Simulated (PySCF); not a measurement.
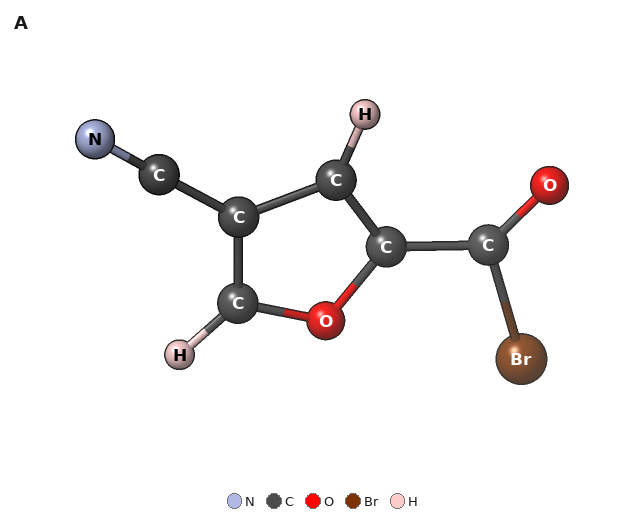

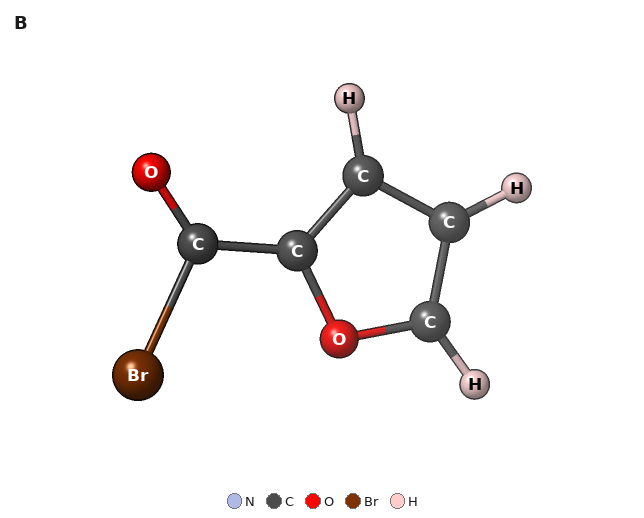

Two related species, optimised with GFN2-xTB; properties computed with PySCF 2.14.0. Both: charge 0, singlet.

**Identify both.**

A is C6H2BrNO2 (N#Cc1coc(C(=O)Br)c1), B is C5H3BrO2 (O=C(Br)c1ccco1).

Compare them. With CAM-B3LYP/def2-SVPD: dipole moment (D), HOMO–LUMO gap (eV), HOMO energy (Kohn–Sham orbital) (eV), lowest vertical singlet excitation (eV), mean static polarisability (bohr³). With GFN2-xTB: mean Br–C length (Å).

| quantity | A | B |
| --- | --- | --- |
| dipole moment (D) | 1.98 | 4.77 |
| HOMO–LUMO gap (eV) | 7.70 | 7.65 |
| HOMO energy (Kohn–Sham orbital) (eV) | −9.56 | −8.94 |
| lowest vertical singlet excitation (eV) | 4.35 | 4.43 |
| mean static polarisability (bohr³) | 105.5 | 88.6 |
| mean Br–C length (Å) | 1.962 | 1.969 |

Each is one conformer, and no frequency run is at hand to confirm it as a minimum.

The geometry is semi-empirical. Around Br such bond lengths and angles can be off by a tenth of an ångström or more and by several degrees, and values that hang on the shape move with them.

Run times: of two timed runs behind this (TDDFT CAM-B3LYP/def2-SVPD; inputs of 11 to 12 atoms), the shorter took 2.2 min of wall time and the longer 2.4 min, on one thread (processor not recorded).
